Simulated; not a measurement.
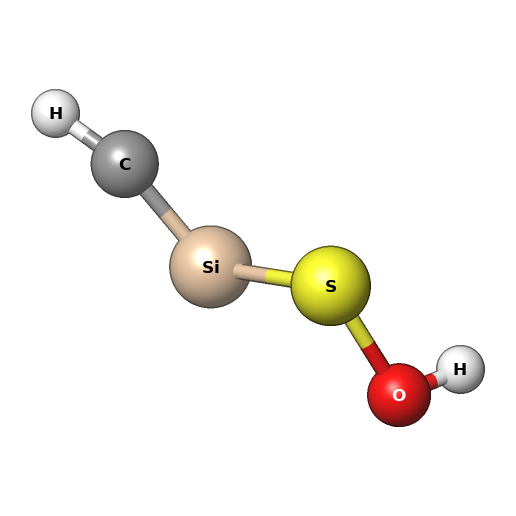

Computed geometry: PBE0-D4/def2-TZVP optimisation. No frequency run is at hand to confirm it as a minimum.

> Which formula does it have?

CH2OSSi, 6 atoms: 1 carbon, 2 hydrogen, 1 oxygen, 1 sulfur and 1 silicon.

> Give the symmetry (Schoenflies symbol).

C1.

> How many sets of symmetry-equivalent atoms are there?

6: 1 C, 1 Si, 1 S, 1 O, 1 H, 1 H.

> What is its SMILES?

C#[Si]SO

> Count the bonded pairs by element.

1 C–Si, 1 S–Si, 1 O–S, 1 C–H, 1 O–H.

The parts below concern this one geometry. Atoms keep their numbers from picture to picture.

### Geometry

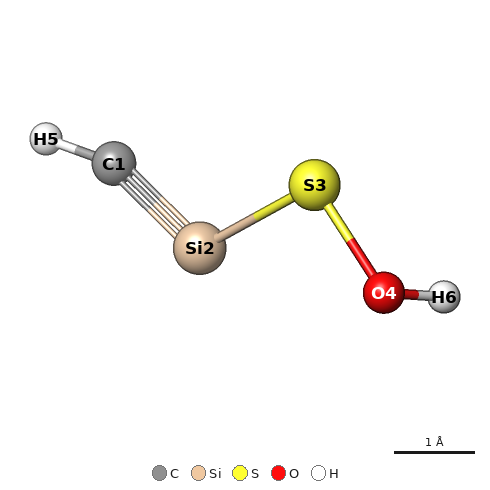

No frequency run is at hand to confirm it as a minimum.

Estimate the angles Si2–C1–H5, C1–Si2–S3, Si2–S3–O4, S3–O4–H6.

| angle | degrees |
| --- | --- |
| Si2–C1–H5 | 156.4 |
| C1–Si2–S3 | 116.9 |
| Si2–S3–O4 | 102.1 |
| S3–O4–H6 | 107.4 |

### Dipole moment

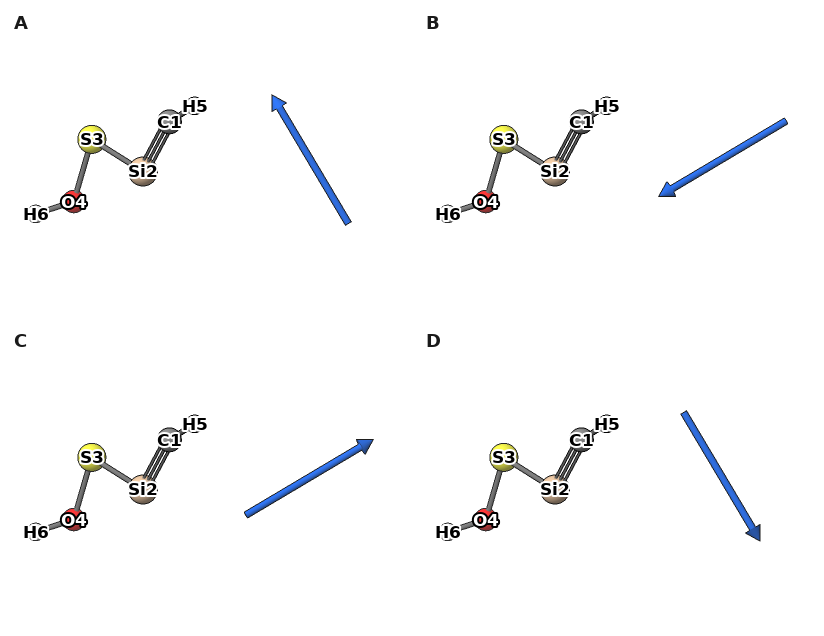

The same molecule four times, each with an arrow. No frequency run is at hand to confirm it as a minimum. Method: RKS PBE0-D4/def2-TZVP.

> Which arrow points along the dipole moment, from the negative to the positive end?

B. The dipole moment is 1.70 D; it points from the side of H5 to the side of H6 (the outermost atoms at the two ends).

### Electronic properties

No frequency run is at hand to confirm it as a minimum. Method: RKS PBE0-D4/def2-TZVPP.

What does the calculation give?

- HOMO energy (Kohn–Sham orbital): −6.49 eV
- LUMO energy (Kohn–Sham orbital): −3.49 eV
- HOMO–LUMO gap: 3.00 eV

### Charges

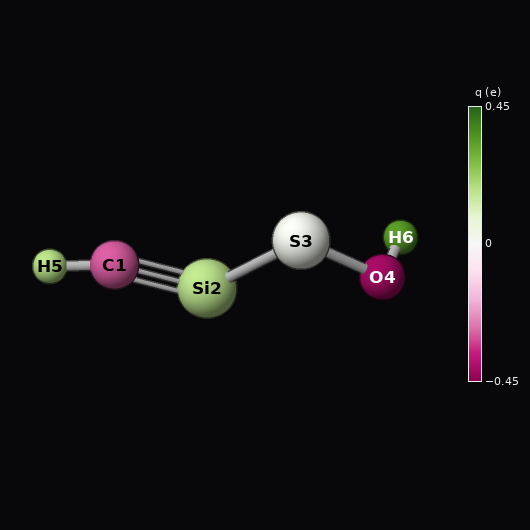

Atoms are coloured by their Mulliken charges. No frequency run is at hand to confirm it as a minimum. Method: RKS PBE0-D4/def2-TZVP.

Give the Mulliken charges atom by atom.

```json
{"atom": "C1", "value (e)": "−0.29"}
{"atom": "Si2", "value (e)": "0.17"}
{"atom": "S3", "value (e)": "0.02"}
{"atom": "O4", "value (e)": "−0.41"}
{"atom": "H5", "value (e)": "0.18"}
{"atom": "H6", "value (e)": "0.34"}
```

Mulliken values depend strongly on the basis set and can even reverse the polarity of a bond.

Wall time of the runs with 6 atoms in the input: PBE0-D4/def2-TZVPP, 2.1 s; PBE0-D4/def2-TZVP relaxation, 55 s. They ran on 2 threads of Arm Neoverse V2. Launch command: `dft run in.yaml --threads 2 --pin off --events-out ev --progress --plain --max-ram 4352MiB`. This isn't a like-for-like benchmark. The hosts were shared, and the program was a development build.
